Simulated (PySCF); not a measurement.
# Geometry relaxation of C2H6ClOSi

- system: C2H6ClOSi, multiplicity 2, SMILES CO[Si](C)Cl
- method: PBE0-D3(BJ)/def2-SVP geometry optimisation, gas phase (PySCF 2.14.0)

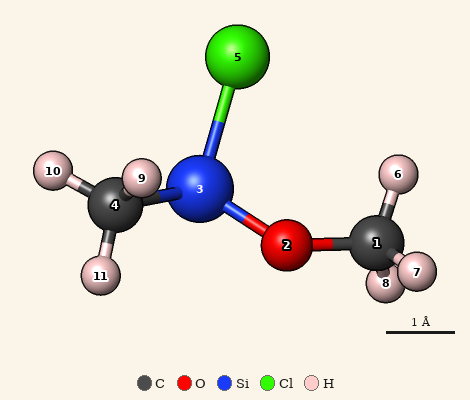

The input geometry (ball-and-stick view, seen at a tilt; atoms are numbered from 1 in the order of the input).

## Key numbers

```csv
quantity,value
outcome,converged
total energy,−903.992397 hartree
⟨S²⟩,0.752
dipole moment,1.24 D
point group,C1
hardware,"1 CPU thread, shared host"
wall time,40 s
peak memory,0.88 GiB
```

## Input file
```
{"job": {"xc": "PBE0", "basis": "def2-SVP", "d3": "d3bj", "grid": 1, "kind": "geom"}, "charge": 0, "multiplicity": 2}
C      2.239628     0.171318     0.455212
O      1.030567    -0.466784     0.181303
Si    -0.506834     0.071010     0.259210
C     -1.525878    -1.528707     0.265839
Cl    -0.722059     1.144172     2.001043
H      2.157358     0.811233     1.337008
H      2.990826    -0.598864     0.634988
H      2.547887     0.780838    -0.398008
H     -1.267822    -2.136810     1.130859
H     -2.586987    -1.308962     0.307535
H     -1.334053    -2.112505    -0.627230
```

The first line tells a small driver script what to run in PySCF; the rest is the geometry in Å.

Command:
```bash
OMP_NUM_THREADS=1 python <driver script> task.json out
```

## Log
```
step   0  E = -903.98977467  max force = 0.014962
step   1  E = -903.99193897  max force = 0.006945
step   2  E = -903.99234555  max force = 0.002953
step   3  E = -903.99238123  max force = 0.001272
step   4  E = -903.99239735  max force = 0.000269
step   5  E = -903.99239684  max force = 0.000173
optimisation converged
```

## Trajectory as extended XYZ (Å, eV, eV/Å), 6 frames, from step=0 to step=5
```
11
Properties=species:S:1:pos:R:3:forces:R:3 step=0 energy=-24598.81472
C     2.2396    0.1713    0.4552   -0.2642  -0.0935  -0.1189
O     1.0306   -0.4668    0.1813    0.5770  -0.4072  -0.0836
Si   -0.5068    0.0710    0.2592   -0.7694  -0.5885  -0.5927
C    -1.5259   -1.5287    0.2658    0.1691   0.7443   0.1729
Cl   -0.7221    1.1442    2.0010   -0.1657   0.2826   0.5593
H     2.1574    0.8112    1.3370    0.0643   0.2215   0.3059
H     2.9908   -0.5989    0.6350    0.3149  -0.1330   0.0694
H     2.5479    0.7808   -0.3980    0.2283   0.2228  -0.2276
H    -1.2678   -2.1368    1.1309    0.2008  -0.1744   0.4084
H    -2.5870   -1.3090    0.3075   -0.5492   0.1254   0.0208
H    -1.3340   -2.1125   -0.6272    0.1942  -0.2001  -0.5140
11
Properties=species:S:1:pos:R:3:forces:R:3 step=1 energy=-24598.87361
C     2.2926    0.1430    0.4311    0.0706   0.0266   0.0236
O     1.1076   -0.5547    0.1636   -0.2067  -0.0869   0.0198
Si   -0.4580   -0.0021    0.2004   -0.0731   0.2115   0.3571
C    -1.6048   -1.4794    0.2992    0.1703  -0.1870  -0.1606
Cl   -0.7335    1.1011    1.9819    0.0850  -0.0889  -0.2493
H     2.1962    0.7902    1.3204   -0.0166  -0.0133  -0.0179
H     3.0927   -0.5902    0.6196   -0.0252   0.0276  -0.0066
H     2.5972    0.7696   -0.4256   -0.0240  -0.0091   0.0056
H    -1.3560   -2.0731    1.1949    0.0082   0.0438  -0.0218
H    -2.6614   -1.1802    0.3504    0.0488   0.0976   0.0043
H    -1.4593   -2.1107   -0.5922   -0.0373  -0.0219   0.0459
11
Properties=species:S:1:pos:R:3:forces:R:3 step=2 energy=-24598.88467
C     2.2662    0.1646    0.4727    0.0259   0.0064   0.0253
O     1.0871   -0.5539    0.2266   -0.0704   0.0441   0.0109
Si   -0.4762    0.0106    0.2428    0.1518   0.0288  -0.0089
C    -1.5658   -1.5070    0.2356   -0.0856  -0.0548   0.0621
Cl   -0.7630    1.0969    2.0147   -0.0154  -0.0673  -0.0677
H     2.1707    0.8171    1.3588   -0.0052  -0.0166  -0.0272
H     3.0805   -0.5535    0.6572   -0.0274   0.0193  -0.0065
H     2.5504    0.7899   -0.3925   -0.0248  -0.0145   0.0151
H    -1.3181   -2.1229    1.1170   -0.0189   0.0211  -0.0414
H    -2.6296   -1.2265    0.2812    0.0588  -0.0160   0.0006
H    -1.3906   -2.1032   -0.6740    0.0112   0.0495   0.0376
11
Properties=species:S:1:pos:R:3:forces:R:3 step=3 energy=-24598.88564
C     2.2647    0.1733    0.4696   -0.0078  -0.0074  -0.0056
O     1.0930   -0.5573    0.2231    0.0236   0.0149   0.0107
Si   -0.4687    0.0007    0.2170   -0.0001  -0.0654  -0.0318
C    -1.5597   -1.5179    0.2555   -0.0119   0.0169  -0.0244
Cl   -0.7799    1.1070    1.9623   -0.0066   0.0395   0.0441
H     2.1604    0.8254    1.3537   -0.0019   0.0036   0.0023
H     3.0848   -0.5362    0.6546    0.0061   0.0005   0.0013
H     2.5404    0.7999   -0.3963    0.0000   0.0051  -0.0017
H    -1.3062   -2.1175    1.1441    0.0056   0.0048   0.0081
H    -2.6202   -1.2327    0.3039   -0.0033  -0.0050   0.0000
H    -1.3920   -2.1275   -0.6446   -0.0036  -0.0076  -0.0028
11
Properties=species:S:1:pos:R:3:forces:R:3 step=4 energy=-24598.88608
C     2.2646    0.1811    0.4769   -0.0016  -0.0045  -0.0029
O     1.0992   -0.5604    0.2331    0.0108  -0.0039   0.0057
Si   -0.4646   -0.0097    0.2129   -0.0138  -0.0037  -0.0039
C    -1.5587   -1.5257    0.2491    0.0121   0.0069  -0.0073
Cl   -0.7880    1.1079    1.9527   -0.0019   0.0066   0.0056
H     2.1549    0.8340    1.3596   -0.0024   0.0032   0.0031
H     3.0911   -0.5206    0.6626    0.0050   0.0002   0.0010
H     2.5337    0.8086   -0.3904    0.0008   0.0044  -0.0027
H    -1.3070   -2.1239    1.1393    0.0000  -0.0027   0.0063
H    -2.6185   -1.2384    0.2963   -0.0077   0.0019  -0.0003
H    -1.3912   -2.1370   -0.6497   -0.0013  -0.0085  -0.0047
11
Properties=species:S:1:pos:R:3:forces:R:3 step=5 energy=-24598.88607
C     2.2602    0.1968    0.4837    0.0017  -0.0004   0.0017
O     1.1033   -0.5592    0.2437    0.0003   0.0007  -0.0019
Si   -0.4647   -0.0197    0.2078    0.0017   0.0073   0.0089
C    -1.5497   -1.5417    0.2441   -0.0014  -0.0012   0.0005
Cl   -0.8071    1.1067    1.9397    0.0014  -0.0054  -0.0079
H     2.1435    0.8510    1.3648   -0.0011   0.0003  -0.0007
H     3.0955   -0.4943    0.6704   -0.0003   0.0017   0.0000
H     2.5210    0.8255   -0.3855   -0.0010   0.0004   0.0000
H    -1.2979   -2.1358    1.1373   -0.0016   0.0001  -0.0002
H    -2.6110   -1.2584    0.2881   -0.0006  -0.0026  -0.0015
H    -1.3780   -2.1557   -0.6523    0.0010  -0.0008   0.0010
```

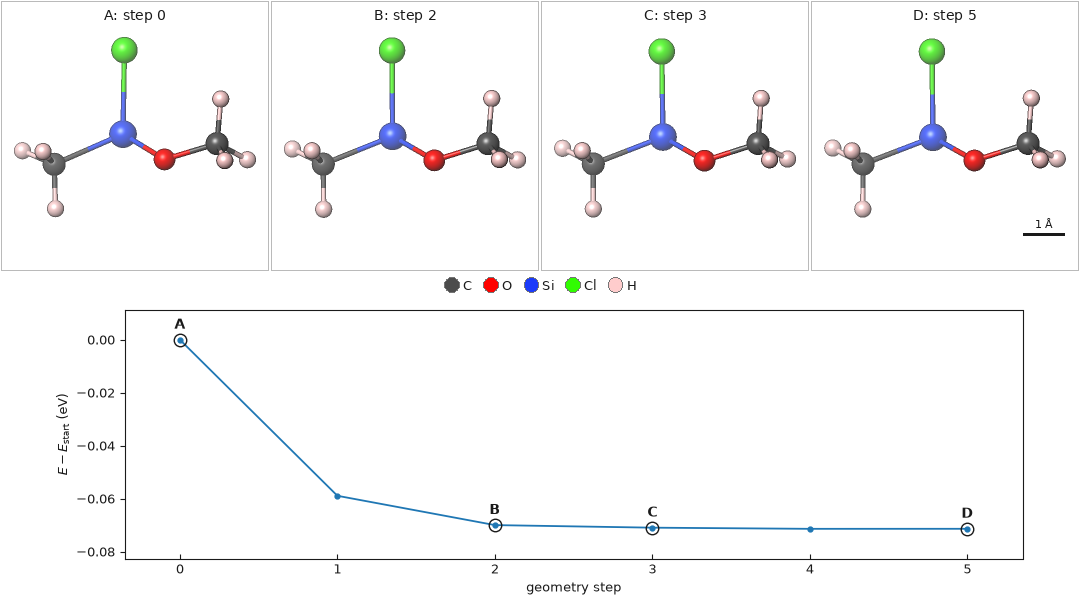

Frames of the relaxation (ball-and-stick view, seen at a tilt) above the curves, on which the letters mark them (steps are counted from 0).

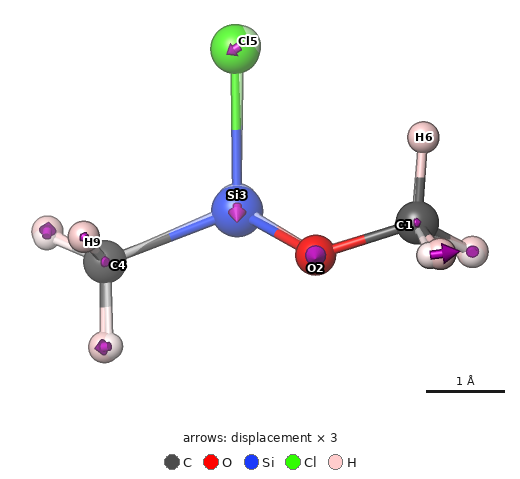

Start (faint) and end (solid) with the displacements as pink arrows, magnified 3 times (ball-and-stick view, seen at a tilt). The two geometries are laid on each other by the best rigid fit. The energy falls by 0.071 eV in 5 geometry steps. The largest force component goes from 0.77 to 0.0089 eV/Å. The largest move after the best rigid fit is that of H7, 0.13 Å. Largest moves by element: H 0.13 Å, O 0.13 Å, Si 0.10 Å, Cl 0.07 Å, C 0.04 Å. Among the contacts that change: Si3–Cl5 2.057 → 2.094 Å, O2–Si3 1.631 → 1.659 Å, Si3–C4 1.897 → 1.870 Å, C4–H10 1.084 → 1.099 Å. Among the angles that change: C1–O2–Si3 131.1° → 127.5°, C4–Si3–Cl5 112.4° → 109.1°, O2–Si3–C4 103.2° → 106.5°. (Atoms are counted from 1 in the order of the input.)

Hardware used: one thread of Arm Neoverse V2. The machine was shared with other jobs.
